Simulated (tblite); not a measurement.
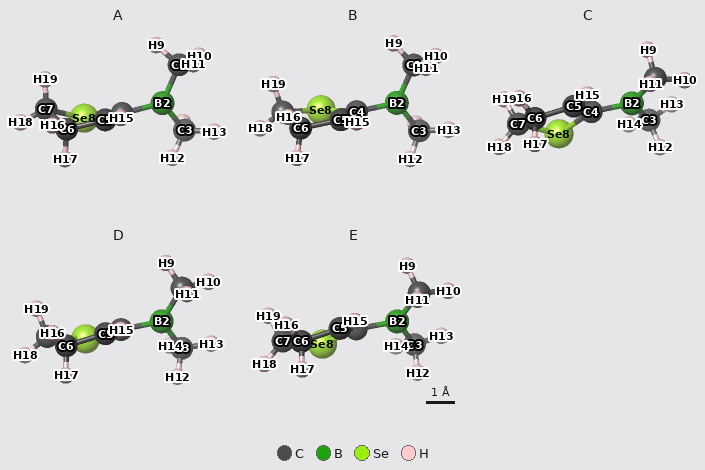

5 geometries from one relaxation of C6H11BSe, in shuffled order. Style: ball-and-stick. Shown at a tilt.

The calculation used tblite, GFN2-xTB geometry optimisation, gas phase. 

Put them in the order of the run, from the start to the converged end.

Answer. A, B, D, E, C. They are steps 0, 48, 67, 88, 131, at +67.8 kJ/mol, +9.20 kJ/mol, +5.85 kJ/mol, +2.43 kJ/mol relative to the last. H13 moves most after the best rigid fit: 1.61 Å. By element the largest moves are H 1.61 Å, C 0.75 Å, Se 0.60 Å, B 0.11 Å. Among the contacts that change: C5–C6 1.449 → 1.496 Å, C5–H15 1.126 → 1.080 Å, C1–H10 1.129 → 1.087 Å, C6–H17 1.134 → 1.096 Å. Bond angles that change, for instance: C6–C7–Se8 94.5° → 107.0°, H18–C7–H19 116.2° → 108.9°, C7–C6–H17 104.5° → 110.6°. Groups turn about B2–C3 by about 65°, B2–C4 by about 55°, C1–B2 by about 45°. The energy falls by 67.8 kJ/mol in 131 geometry steps.
